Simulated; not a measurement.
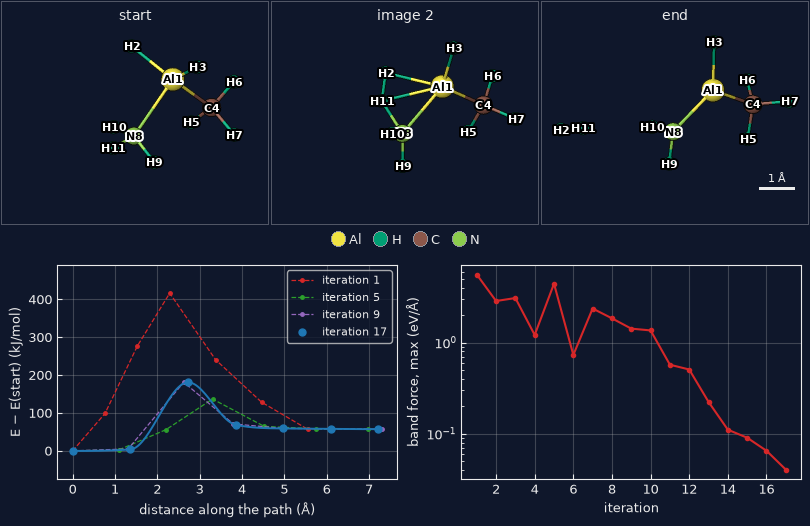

NEB run on CH8AlN. Images are numbered from 0 (start) to 6 (end). The plot follows the band through its iterations. A ball-and-stick model, seen from a free direction.

The calculation used RHF/def2-SVP. Run with 5 movable images; climbing image; force threshold 0.05 eV/Å; iteration limit 60; starting path through a guess of the saddle point.

Did the band converge, and can the barrier be trusted?

Answer. The result is final at these settings. The band converged in 17 iterations. The largest component of the band force went from 5.6 to 0.041 eV/Å. The climbing image converged on the top of the path. Its vibrational analysis gives one imaginary mode (1730i cm⁻¹), as a transition state must have. The first iteration put the highest image at 416.5 kJ/mol. The highest point, image 2, lies 181.0 kJ/mol above the start and 123.7 kJ/mol above the end; the end is at +57.3 kJ/mol relative to the start.

Limits of the set-up: Hartree-Fock leaves out electron correlation.

Of two timed runs behind this, the shorter took 74 s of wall time and the longer 1.9 min, on one thread of Arm Neoverse V1. Launch command: `dft run input.yaml --threads 1 --pin off --max-ram 2048MiB --backend cpu --events-out ev --progress --plain --runs-dir out`. The hosts were shared, and the program was a development build.
